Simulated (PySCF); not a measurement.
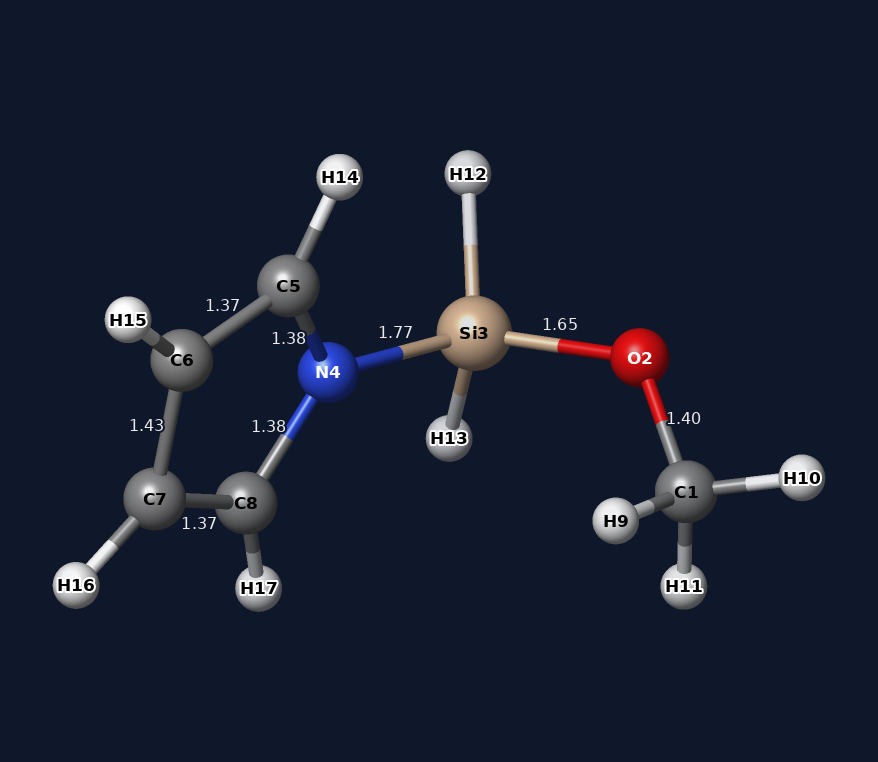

The numbers beside the sticks are distances in Å. Sticks don't show bond order. The geometry was computed by an optimisation with PBE0-D3(BJ)/def2-SVP. No frequency run is at hand to confirm it as a minimum.

### Assign a bond order to each marked bond.

C1–O2 single; O2–Si3 single; Si3–N4 single; N4–C5 aromatic; N4–C8 aromatic; C5–C6 aromatic; C6–C7 aromatic; C7–C8 aromatic.

### Write the SMILES.

CO[SiH2]n1cccc1

The PBE0-D3(BJ)/def2-SVP geometry optimisation behind this (17 atoms in its input) needed 8.3 min of wall time on one thread (processor not recorded).
